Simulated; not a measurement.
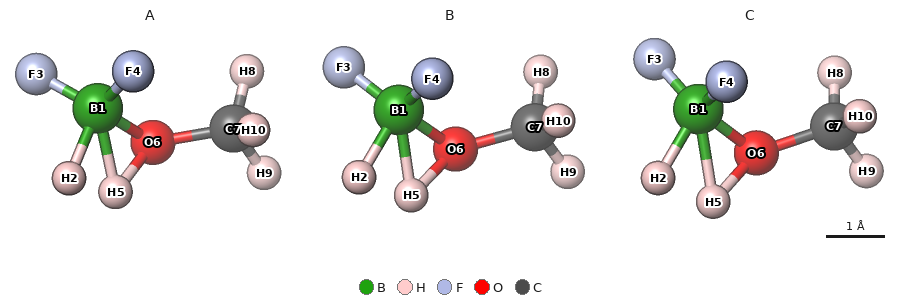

3 geometries from one constrained relaxation of CH5BF2O, in shuffled order. A ball-and-stick model, seen at a tilt.

The reaction that was planned forms B1–O6, H2–H5 and breaks B1–H2, H5–O6 (atoms numbered from 1 in input order).

These are results of RKS PBE0-D4/def2-SVP, not measurements. Settings: held fixed: the distance between atoms 1 (B) and 6 (O), the distance between atoms 2 (H) and 5 (H), the distance between atoms 1 (B) and 2 (H), the distance between atoms 5 (H) and 6 (O), counting from 1; force threshold 0.04 eV/Å; at most 150 steps.

> Put them in the order of the run, from the start to the converged end.

C, B, A. They are steps 0, 2, 7, at +3.60 kcal/mol, +0.90 kcal/mol relative to the last. The atom that moves furthest after the best rigid fit is F3 (0.42 Å). Largest moves by element: F 0.42 Å, O 0.28 Å, H 0.28 Å, C 0.05 Å, B 0.04 Å. Near-neighbour distances that change, for instance: B1–H5 1.622 → 1.489 Å, O6–C7 1.427 → 1.418 Å, C7–H10 1.092 → 1.101 Å, B1–F4 1.343 → 1.348 Å. Among the angles between lasting bonds that change: H2–B1–F3 112.4° → 105.2°, H2–B1–O6 91.8° → 98.5°, F3–B1–F4 114.6° → 117.7°. Among other motions, groups turn about B1–O6 by about 25°. The energy falls by 3.60 kcal/mol in 6 accepted moves (7 points after the start). The largest force component left free by the constraints goes from 0.73 to 0.028 eV/Å. The line search rejected the trial step at point 6 of the run, counted from 0. Cost: 26 s on 4 threads of Intel Xeon @ 2.50GHz, on a shared host.
